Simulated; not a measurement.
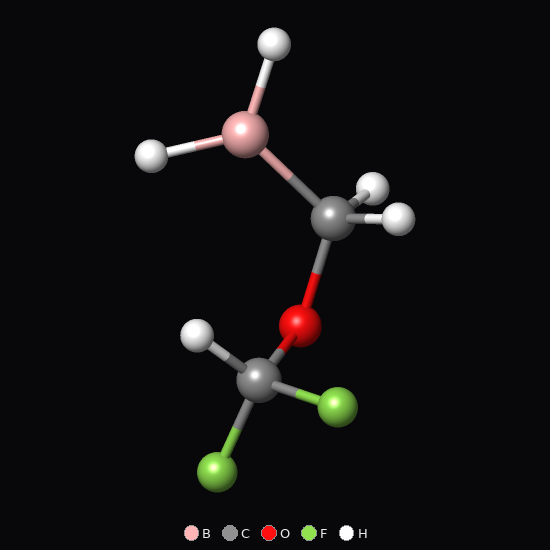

Sticks follow a distance rule. Harmonic vibrations computed with RKS PBE0-D4/def2-TZVP at a stationary point of the same level.

### Minimum or transition state?

A minimum: no imaginary frequency, and the lowest mode lies at 64 cm⁻¹.

### List the wavenumbers.

27 modes: 64, 125, 214, 277, 381, 484, 503, 593, 658, 823, 961, 1056, 1067, 1081, 1177, 1193, 1236, 1294, 1339, 1382, 1402, 1429, 2596, 2683, 3015, 3049, 3054 cm⁻¹.

The PBE0-D4/def2-TZVP vibrational analysis behind this (11 atoms in its input) took 2.1 min of wall time on 4 threads of Arm Neoverse V2. The host was shared, and the program was a development build.
